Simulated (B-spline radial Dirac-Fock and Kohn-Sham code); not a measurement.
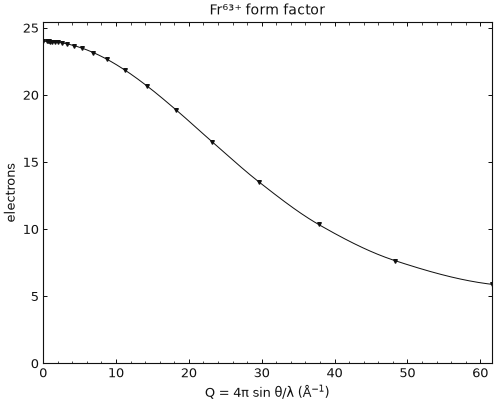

Fig. 1. The X-ray form factor f against Q. Species: Fr⁶³⁺ in the configuration [Ar] 3d6. The calculation used the spherical Dirac–Fock density (average of configuration) (a B-spline radial code).

Summarise the result.

f starts at 24, the number of electrons, falls to half near Q = 33.6 Å⁻¹, and is 23.2 at Q = 6.91 Å⁻¹ and 21.9 at Q = 11.2 Å⁻¹. The initial fall is set by Σ⟨r²⟩ = 0.390 bohr².
